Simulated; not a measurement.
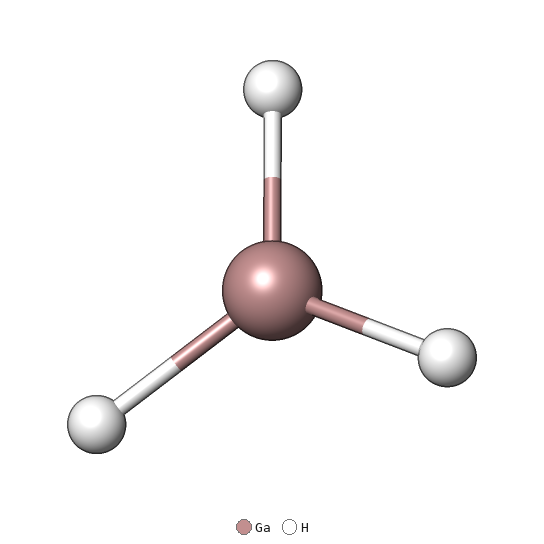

Computed geometry: PBE0-D4/def2-TZVP optimisation. Level of theory: RKS PBE0-D4/def2-TZVPP.

Estimate the HOMO energy (Kohn–Sham orbital).

−8.60 eV.

Give the LUMO energy (Kohn–Sham orbital) at this level.

−1.83 eV.

Time and hardware: the PBE0-D4/def2-TZVPP run behind this (4 atoms in its input) took 0.5 s of wall time on 2 threads of Arm Neoverse V2. The host was shared, so the time is rough. The program was a development build.
